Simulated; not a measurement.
# MoW5: further runs on a relaxed guess

The task, for MoW5: compute bands, density of states and charges, tighten the relaxation, compute its phonons and see how the gap depends on the functional.

Program: an electronic-structure code. Level of theory: DFT PBE, scalar-relativistic, plane waves, PAW, unless a step names another level. These are calculated values, not measurements.

2 further runs of the same task are left out: 1 that didn't finish, 1 set aside as unsound or not needed.

### 1 Starting point

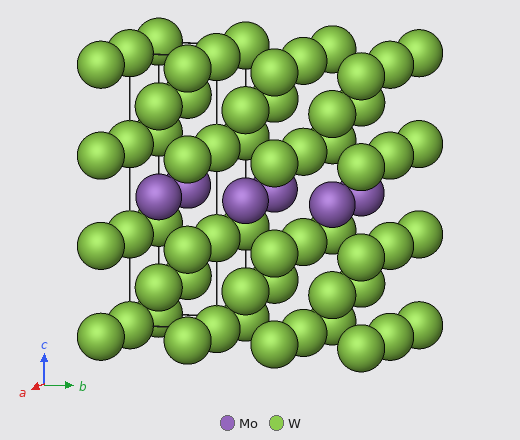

Start, viewed slightly off an axis; molybdenum purple, tungsten green. 2×3×1 cells are drawn. Atoms on the faces are drawn again on the opposite ones.

Coordinates:

```xyz
6
Lattice="3.1798 0.0000 0.0000 0.0000 3.1798 0.0000 0.0000 0.0000 9.5418" Properties=species:S:1:pos:R:3 pbc="T T T"
Mo    1.5899    1.5899    4.7709
W     0.0000    0.0000    6.3542
W     1.5899    1.5899    7.9470
W     0.0000    0.0000    0.0000
W     1.5899    1.5899    1.5948
W     0.0000    0.0000    3.1876
```

It is the end of an earlier relaxation with the same method, from a generated guess; it is a trial structure. At a tolerance of 0.05 Å it has space group P4/mmm (No. 123); it has 16.08 Å³/atom, an uncorrected energy of -0.00 eV/atom over the elements.

### 2 Bands, states and charges

Contents of input.yaml:

```yaml
crystal:
  lattice:
    - [3.1798400493, 0.0, 0.0]
    - [0.0, 3.1798400493, 0.0]
    - [0.0, 0.0, 9.5417944755]
  atoms:
    - { symbol: Mo, position: [0.5, 0.5, 0.5] }
    - { symbol: W, position: [0.0, 0.0, 0.6659344438] }
    - { symbol: W, position: [0.5, 0.5, 0.8328578056] }
    - { symbol: W, position: [0.0, 0.0, 0.0] }
    - { symbol: W, position: [0.5, 0.5, 0.1671421944] }
    - { symbol: W, position: [0.0, 0.0, 0.3340655562] }
basis:
  ecutwfc: 420
kpoints:
  mp_grid: { grid: [12, 12, 4] }
  band_path:
    path:
      - [[0.0, 0.0, 0.0], [0.0, 0.5, 0.0], [0.5, 0.5, 0.0], [0.0, 0.0, 0.0], [0.0, 0.0, 0.5], [0.0, 0.5, 0.5], [0.5, 0.5, 0.5], [0.0, 0.0, 0.5]]
      - [[0.0, 0.5, 0.0], [0.0, 0.5, 0.5]]
      - [[0.5, 0.5, 0.0], [0.5, 0.5, 0.5]]
    npoints: 14
hamiltonian:
  xc: pbe
scf:
  occupations: { method: gaussian, width: 0.1 }
  n_extra_bands: 15
output:
  forces: true
  stress: true
  eigenvalues: true
  populations: true
  dos: { projected: true, de: 0.02, nscf_kmesh: { grid: [15, 15, 5] } }
  bader: true
  write_density: true
  write_potential: true
  elf: true
  volumetric_format: npy
```

Run with:

```console
dft run input.yaml --threads 1 --pin off --max-ram 2560MiB --backend cpu --events-out ev --progress --plain --runs-dir out
```

The program printed:

```text
Warning: RAYON_NUM_THREADS=1 ignored (pool sized by the plan → 1); use --threads N
scf.n_extra_bands = 15 over 42 filled bands (N_el = 84.0): the run solves 57 bands
Engine: dft, x86_64-unknown-linux-gnu
Pseudopotentials: kind: paw
Pseudopotential: Mo, paw, valence charge 14, recommended cutoff 420 eV (normal), Mo.paw
Pseudopotential: W, paw, valence charge 14, recommended cutoff 420 eV (normal), W.paw
Functional definition: PBE
  parameter kappa = 0.804
  parameter beta = 0.06672455060314922
  exchange = pbe_x(kappa = kappa, mu = beta*pi^2/3)
  correlation = pbe_c(beta = beta)
Crystal: 6 atoms, lattice volume = 96.481 Å³
Basis set: ecut = 420 eV, 1895 PW (Γ), exchange–correlation on 48×48×128 points (8 copies of the dense FFT grid, shifted against one another)
Bands: 57, of which v1, the nominal top of the filled ones, is band 42 counted from 1 (41 counted from 0)
Symmetry: 16 space group operations
Space group: P4/mmm (ITA 123), of the structure as read, at distance tolerance 4.6e-5 Å
k-points: 84 of 576
Non-local potential: Mo, projectors of the file, l = 0: 3, l = 1: 2, l = 2: 2, l = 3: 1
Non-local potential: W, projectors of the file, l = 0: 3, l = 1: 2, l = 2: 2, l = 3: 1
PAW form: soft (Blöchl's): semilocal exchange-correlation on the pseudo side does not see the compensation charge
PAW one-centre angular grid: Mo, 590 points (default); XC on 64 Gauss nodes
PAW one-centre angular grid: W, 590 points (default); XC on 64 Gauss nodes
Initial density: superposition of atomic densities (neutral atoms: chi_scale 0, normalization atom), corrected by the library's trained network
Initial wavefunctions: pseudopotential atomic-orbital guess
Functional: x = pbe(κ = 0.804, μ = 0.2195149727645171), c = pbe(β = 0.06672455060314922)
SCF iter   1: F=—  HF=-56880.162655 eV  |F-HF|=—  |Δ(HF+E_count)|=         —  Δρ=2.56e-3  dr2=1.91e-2  ethr=1.77e-3  ⟨swp⟩=5.2  Hψ=18390  notcnv=0  defer=8
preconditioner: auto → Kerker (q_TF=auto, 2.666 Å⁻¹)  [metal: Δε(μ)=0.057 eV  Ē_g=5.872 eV  σ=0.100 eV  W_gap=0.31  n_scr=28 (ndim 8)  ℏωp=22.7 eV  f_vac=0.000  D(μ)=2.30/eV (n_scr^D=10)]
SCF iter   2: F=—  HF=-56880.161914 eV  |F-HF|=—  |Δ(HF+E_count)|=   7.41e-4  Δρ=1.53e-3  dr2=8.08e-3  ethr=2.27e-5  ⟨swp⟩=1.0  Hψ=5545  notcnv=0  defer=14
SCF iter   3: F=—  HF=-56880.161524 eV  |F-HF|=—  |Δ(HF+E_count)|=   3.90e-4  Δρ=1.89e-4  dr2=7.50e-5  ethr=9.62e-6  ⟨swp⟩=1.9  Hψ=4616  notcnv=0  defer=14
SCF iter   4: F=—  HF=-56880.161538 eV  |F-HF|=—  |Δ(HF+E_count)|=   1.34e-5  Δρ=3.67e-5  dr2=1.23e-5  ethr=8.93e-8  ⟨swp⟩=2.1  Hψ=5800  notcnv=0  defer=14
SCF iter   5: F=—  HF=-56880.161537 eV  |F-HF|=—  |Δ(HF+E_count)|=   9.26e-7  Δρ=1.35e-5  dr2=4.94e-7  ethr=1.46e-8  ⟨swp⟩=1.6  Hψ=4289  notcnv=0  defer=14
SCF iter   6: F=-56880.161537 eV  HF=-56880.161537 eV  |F-HF|=2.42e-8  |Δ(HF+E_count)|=   6.06e-8  Δρ=2.95e-6  dr2=2.78e-8  ethr=1.19e-10  ⟨swp⟩=12.1  Hψ=29277  notcnv=0
SCF 1 converged in 6 iterations: F = -56880.161537 eV  dr2 = 2.78e-8
NSCF: frozen V_eff on 129 k-points
NSCF: frozen V_eff on 108 k-points
SCF converged after 6 iterations
Free energy (F): -56880.161537 eV
Harris-Foulkes:  -56880.161537 eV  (|F-HF|=2.42e-8)
Internal energy: -56880.150027 eV  (E = F + TS)
E sigma→0 (E₀):  -56880.155782 eV
Entropy (-TS):   -0.011510 eV (-1.918 meV/atom)
Fermi energy:    21.986222 eV
--- Per-component energies (eV) ---
  E_band       = -495.984360
  E_kinetic    = 2687.641508
  E_local      = -3845.954243  (includes V_loc(G=0)·N_el)
  E_nonlocal   = 143.685762
  E_hartree    = 1354.336418
  E_xc         = -1517.561150
  E_vxc        = -1422.135258  (∫ρ·V_xc dr)
  E_paw        = -46012.976249  (= ΣΔE_a)
  E_vpaw       = -767.893269  (= ΣTr[D̂ρ^β])
  E_aug_tail   = -0.000272  (compensation charges beyond the density's cutoff)
  E_ewald      = -9689.321800
  E_smearing   = -0.011510  (= −TS)
  E_closure    = 0.000000  (closes the sum)
  Σ components = -56880.161537   (vs F -56880.161537, Δ=0.00e0)
--- Forces (eV/Å), atoms counted from 1 ---
  atom   1  Mo     0.00000000     0.00000000     0.00000000
  atom   2  W      0.00000000     0.00000000    -0.00012744
  atom   3  W      0.00000000     0.00000000     0.00262437
  atom   4  W     -0.00000000     0.00000000     0.00000000
  atom   5  W      0.00000000     0.00000000    -0.00262437
  atom   6  W      0.00000000     0.00000000     0.00012744
  max |Σ_I F_I| component: 6.71e-30 eV/Å
--- Stress (GPa, compression-positive) ---
       -0.007579       0.000000       0.000000
        0.000000      -0.007579       0.000000
        0.000000       0.000000      -0.039097
  P = ⅓ Tr σ = -0.0181 GPa (-0.181 kbar)
--- Band table (eV; the first three rows and the last of 84) ---
  k-point 0: bands = ["-52.1666", "-52.1430", "-52.0910", "-52.0117", "-51.9638", "-39.0889", "-16.6379", "-16.6223", "-16.6025", "-16.6025", "-16.4530", "-16.4530", "-16.4239", "-16.2706", "-16.2706", "-16.1929", "-16.0195", "-16.0195", "-15.9029", "-15.8571", "-15.8571", "-13.1841", "-13.0402", "-13.0402", "12.7021", "14.8445", "15.4049", "16.3100", "16.3102", "17.5936", "17.6182", "17.6967", "17.7055", "20.6833", "20.6833", "20.7127", "20.7690", "20.7690", "20.8129", "20.8129", "21.1952", "21.2575", "21.8082", "21.9460", "22.7247", "22.7247", "22.9129", "22.9129", "24.0148", "24.0574", "24.6420", "24.9276", "24.9671", "25.2110", "25.9892", "26.1220", "26.7992"]
  k-point 1: bands = ["-52.1656", "-52.1448", "-52.0899", "-52.0123", "-51.9637", "-39.0889", "-16.6497", "-16.5992", "-16.5992", "-16.5973", "-16.4629", "-16.4629", "-16.4495", "-16.2591", "-16.2591", "-16.1770", "-16.0270", "-16.0270", "-15.9062", "-15.8545", "-15.8545", "-13.1843", "-13.0402", "-13.0402", "12.8425", "14.1846", "16.1515", "16.3942", "16.4398", "17.0780", "17.2795", "17.6367", "18.3857", "20.2035", "20.6527", "20.6527", "20.7187", "20.7187", "20.7850", "21.0148", "21.0148", "21.3804", "22.0175", "22.0175", "22.2437", "22.4912", "23.8098", "23.8098", "23.8153", "23.9792", "24.0830", "24.7365", "25.3192", "25.4879", "25.5469", "26.1480", "26.1480"]
  k-point 2: bands = ["-52.1644", "-52.1467", "-52.0887", "-52.0128", "-51.9635", "-39.0889", "-16.6550", "-16.5955", "-16.5955", "-16.5730", "-16.4793", "-16.4724", "-16.4724", "-16.2478", "-16.2478", "-16.1625", "-16.0348", "-16.0348", "-15.9097", "-15.8521", "-15.8521", "-13.1844", "-13.0402", "-13.0402", "13.0870", "13.6891", "16.6028", "16.7040", "16.7409", "16.8220", "16.9046", "17.2630", "19.2305", "19.2550", "20.6401", "20.6401", "20.6991", "20.6991", "20.9527", "21.0726", "21.3701", "21.3701", "21.4691", "21.4691", "23.0883", "23.1063", "23.2253", "23.3018", "24.1949", "24.5272", "24.8181", "24.8181", "25.1082", "25.1082", "25.3372", "25.3808", "26.0454"]
  k-point 83: bands = ["-52.1010", "-52.0968", "-52.0416", "-52.0287", "-52.0246", "-39.0526", "-16.9398", "-16.9398", "-16.7676", "-16.7676", "-16.4453", "-16.4428", "-16.4428", "-16.3399", "-16.2931", "-16.2646", "-16.2314", "-16.1535", "-16.1535", "-15.8864", "-15.8864", "-13.2201", "-13.2201", "-13.1748", "16.4396", "16.4763", "16.5666", "16.8370", "18.4146", "18.4146", "18.4769", "18.4769", "19.0613", "19.0632", "19.0632", "19.1082", "19.1082", "19.1132", "21.6375", "21.6375", "21.8841", "21.8841", "23.8802", "24.1734", "24.2161", "24.3242", "24.3365", "25.0047", "25.0511", "25.0642", "25.0803", "25.1634", "25.1769", "25.1800", "28.4850", "28.7304", "28.7304"]
--- Löwdin populations: 6 sites ---
  site symbol       q [e]
     0     Mo     14.0891
     1      W     13.7704
     2      W     13.8449
     3      W     13.8503
     4      W     13.8449
     5      W     13.7704
  spilling = 0.009882 (of n_electrons = 84.000000)
--- Bader charges: 6 sites ---
  site symbol  charge [e]  shift [e]
     0     Mo      0.0758     0.0000
     1      W     -0.0226     0.0000
     2      W     -0.0143     0.0000
     3      W     -0.0021     0.0000
     4      W     -0.0143     0.0000
     5      W     -0.0226     0.0000
  estimated error of the sums over rays = 6.7e-4 e
```

It took 2.6 min on 1 thread of AMD EPYC (Zen 3), shared host; peak memory 0.73 GiB.

By site:

```
atom  Löwdin electrons  Bader charge (e)  Bader volume (Å³)
 Mo1             14.09             +0.08               15.2
  W2             13.77             -0.02               16.4
  W3             13.84             -0.01               16.2
  W4             13.85             -0.00               16.1
  W5             13.84             -0.01               16.2
  W6             13.77             -0.02               16.4
```

The Löwdin counts miss 0.83 of the 84 electrons, which the atomic orbitals do not span, so they are no charges.

bands.tsv at the labelled points (eV, zero at the Fermi level; the bands nearest the Fermi level):

| point | band 39 | band 40 | band 41 | band 42 | band 43 | band 44 | band 45 | band 46 |
| --- | --- | --- | --- | --- | --- | --- | --- | --- |
| Γ | -1.17 | -1.17 | -0.79 | -0.73 | -0.18 | -0.04 | 0.74 | 0.74 |
| X | -0.92 | -0.90 | -0.63 | -0.62 | -0.52 | -0.51 | 1.11 | 1.31 |
| M | -1.70 | -1.70 | 0.76 | 0.76 | 1.84 | 2.01 | 2.23 | 2.55 |
| Γ | -1.17 | -1.17 | -0.79 | -0.73 | -0.18 | -0.04 | 0.74 | 0.74 |
| Z | -1.03 | -0.91 | -0.62 | -0.62 | -0.52 | -0.52 | 1.10 | 1.12 |
| R | -1.82 | -1.79 | 0.18 | 0.25 | 0.34 | 0.38 | 0.76 | 0.78 |
| A | -0.35 | -0.35 | -0.10 | -0.10 | 1.89 | 2.19 | 2.23 | 2.34 |
| Z | -1.03 | -0.91 | -0.62 | -0.62 | -0.52 | -0.52 | 1.10 | 1.12 |
| X | -0.92 | -0.90 | -0.63 | -0.62 | -0.52 | -0.51 | 1.11 | 1.31 |
| R | -1.82 | -1.79 | 0.18 | 0.25 | 0.34 | 0.38 | 0.76 | 0.78 |
| M | -1.70 | -1.70 | 0.76 | 0.76 | 1.84 | 2.01 | 2.23 | 2.55 |
| A | -0.35 | -0.35 | -0.10 | -0.10 | 1.89 | 2.19 | 2.23 | 2.34 |

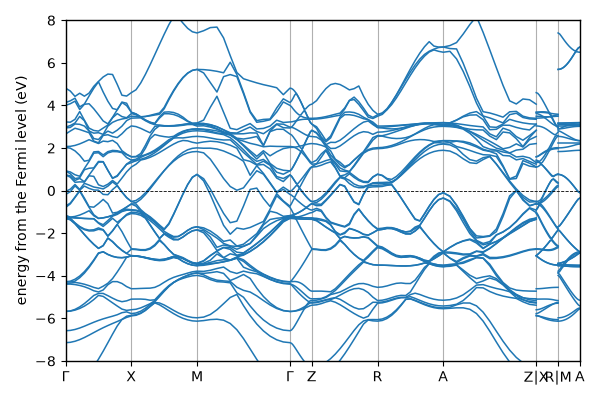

Bands along the path. Deeper bands lie below the window drawn.

States per cell in windows of 1 eV, from dos.tsv and pdos.tsv (zero at the Fermi level):

```
from  to  total  Mo 4d  W 6s  W 5d
  -8  -7   0.61   0.01  0.47  0.04
  -7  -6   1.26   0.05  0.74  0.31
  -6  -5   4.28   0.41  1.10  2.50
  -5  -4   5.76   0.88  0.53  4.06
  -4  -3   6.65   1.10  0.07  5.31
  -3  -2   7.67   1.34  0.29  5.75
  -2  -1   7.02   1.11  0.48  4.90
  -1   0   2.48   0.37  0.16  1.63
   0   1   4.17   0.74  0.09  3.14
   1   2   6.48   1.23  0.07  5.03
   2   3   8.32   1.53  0.14  6.46
```

The solved bands begin to run out at 3.6 eV, so nothing above is shown.

Below -8 eV lie 48 or so more states.

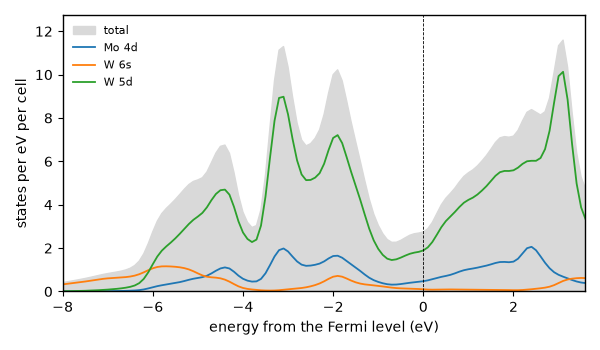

Total and projected density of states, smoothed over about 0.40 eV.

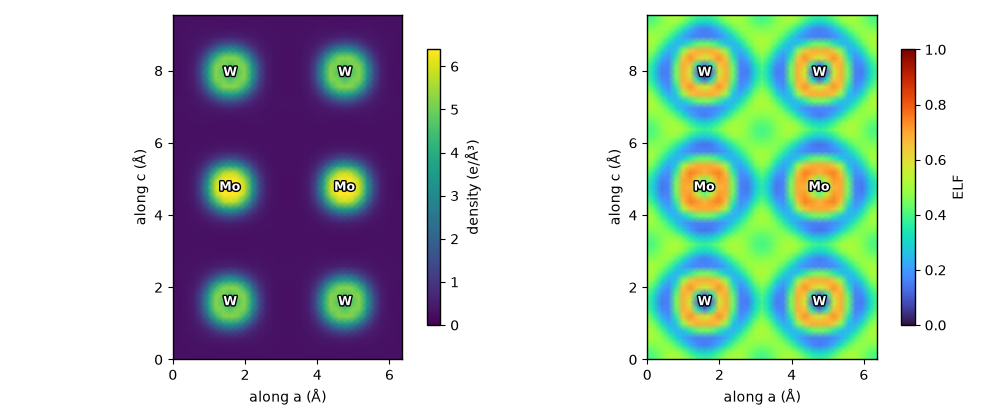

Density (left) and ELF (right) in a lattice plane of the grid's cell (edges 3.18 and 9.54 Å, at 0.500 of the third edge), which holds Mo and W. Only atoms in the plane are labelled. Both are smooth fields of the valence electrons: close to the nuclei they are not physical.

The highest ELF values outside the cores: 0.52 between the atoms, 1.8 Å from W.

[end of part 1 of 4]
